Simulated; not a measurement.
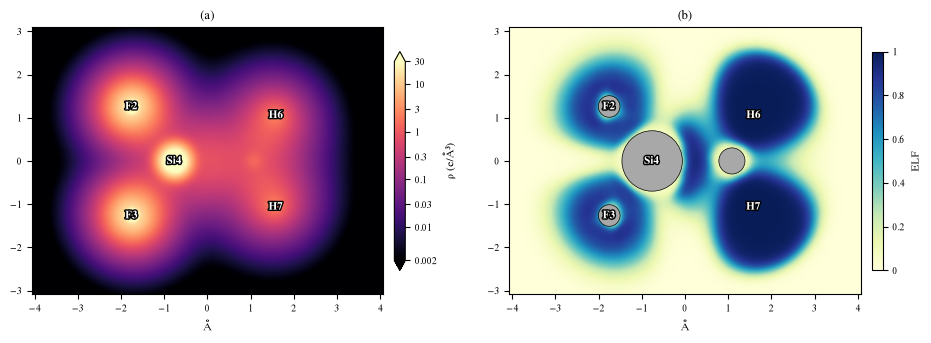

*BF$_{2}$H$_{5}$Si$_{2}$ (SMILES F[Si+](F)[BH2-][SiH3]). (a) total electron density; (b) ELF on the plane of atoms F2, Si4 and F3. Grey discs cover the atomic cores in the ELF map.*

Geometry: r2SCAN-D4/def2-SVP.

Level of theory: isolated molecule in a Gaussian basis; Kohn-Sham density functional theory, functional PBE0.

```
atom    x (Å)    y (Å)    z (Å)
   B  -1.8877  -0.4648  -0.1983
   F   0.9474   0.8646  -0.2146
   F  -0.9451   2.5052   0.0985
  Si  -0.6564   0.9598  -0.2335
  Si  -1.7861  -0.7424   1.8433
   H  -1.4140  -1.4492  -0.7221
   H  -3.0023  -0.0647  -0.4544
   H  -2.2060   0.4573   2.6376
   H  -2.7238  -1.8631   2.1618
   H  -0.4210  -1.1213   2.3322
```

Interpret the plot.

Atoms in the plane: F, Si and H. Si–F (1.61 Å): ρ is about 1.1 e/Å³ halfway; the ELF peaks at about 0.85 in the valence shell of F, 0.6 Å from its nucleus, and is about 0.50 at the midpoint. The ELF also peaks beside F3 and F2, away from the bonds: lone-pair regions.

The run behind this (10 atoms in its input) took 5.1 s of wall time on 2 threads of Intel Xeon 6975P-C (Granite Rapids). The command was `dft run input.yaml --threads 2 --pin off --max-ram 4350MiB --events-out events.jsonl --progress --plain --runs-dir runs`. The host was shared, and the program was a development build.
